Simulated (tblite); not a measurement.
## Frequency calculation, with input and output: C3H7N3Si2

The run: frequency calculation of C3H7N3Si2, SMILES [SiH3][SiH2]c1ncncn1. Method and program: GFN2-xTB harmonic vibrations, gas phase (tblite 0.8.0).

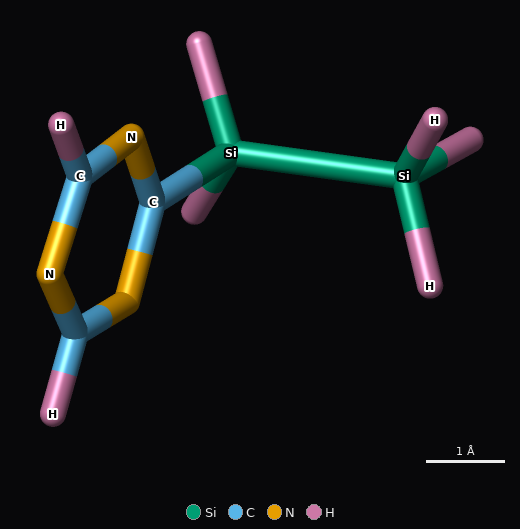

*The input geometry (stick view, seen at a tilt).*

Summary:

| quantity | value |
| --- | --- |
| outcome | converged |
| total energy | −603.7883 eV |
| zero-point energy | 57.6690 kcal/mol |
| hardware | 1 CPU thread, shared host |
| peak memory | 0.18 GiB |

Input:
```
{"job": {"kind": "ir", "xc": "GFN2-xTB", "basis": "xTB"}, "charge": 0, "multiplicity": 1}
Si     2.632820    -0.287313     0.815981
Si     1.310486    -0.223135    -1.086649
C     -0.472210     0.032281    -0.510223
N     -0.912746     1.279321    -0.348884
C     -2.145676     1.398840     0.099954
N     -2.955127     0.394790     0.398349
C     -2.422607    -0.804244     0.222251
N     -1.204265    -1.042202    -0.219194
H      4.039504    -0.482939     0.456863
H      2.556383     0.950387     1.597797
H      2.264599    -1.379347     1.721885
H      1.291958    -1.462330    -1.870766
H      1.587838     0.892361    -1.997199
H     -2.532725     2.402501     0.236357
H     -3.042645    -1.660983     0.461566
```

The first line tells a small driver script what to run in tblite; the rest is the geometry in Å.

Launched with:
```bash
OMP_NUM_THREADS=1 python <driver script> task.json out
```

What the program printed:
```
mode    cm-1     km/mol
  1      19.0      0.00
  2      26.7      0.05
  3      55.2      0.25
  4     138.9      1.42
  5     163.5      1.77
  6     228.9      0.03
  7     364.1     54.32
  8     376.8     18.60
  9     379.3     30.01
 10     464.9      6.41
 11     471.3      1.35
 12     472.9      0.15
 13     577.2     19.90
 14     653.4    511.32
 15     659.8     17.14
 16     729.8     22.25
 17     744.9    194.26
 18     772.1    334.93
 19     796.2    126.33
 20     803.7    133.50
 21     813.5    152.65
 22     865.0     15.34
 23     939.4      0.00
 24    1057.3      5.76
 25    1143.1      0.51
 26    1155.0      0.13
 27    1215.6      2.76
 28    1220.1      0.04
 29    1341.9      3.78
 30    1376.5     35.21
 31    1507.5    150.64
 32    1560.0    404.33
 33    2219.6     39.83
 34    2226.7      8.60
 35    2241.4    666.49
 36    2244.6    412.11
 37    2245.8    156.32
 38    3034.0     45.38
 39    3034.4     25.45
```

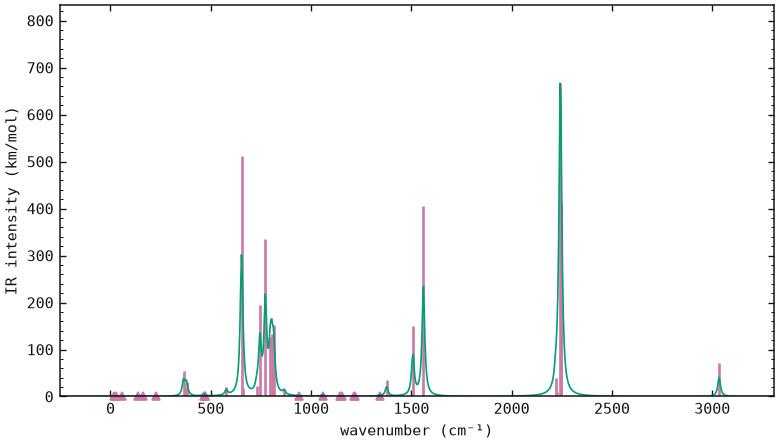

*Harmonic infrared spectrum, unscaled: sticks (degenerate modes added up, dark ones marked on the axis) with a Lorentzian envelope of 16 cm⁻¹ full width, scaled to the tallest stick.*

39 modes from 19 to 3034 cm⁻¹, none imaginary. The strongest line is at 2241 cm⁻¹ (666 km/mol).

Timing: the GFN2-xTB harmonic vibrations run behind this (15 atoms in its input) needed 0.41 s of wall time on one thread of AMD EPYC 9R45. The machine was shared with other jobs, which can slow a run.
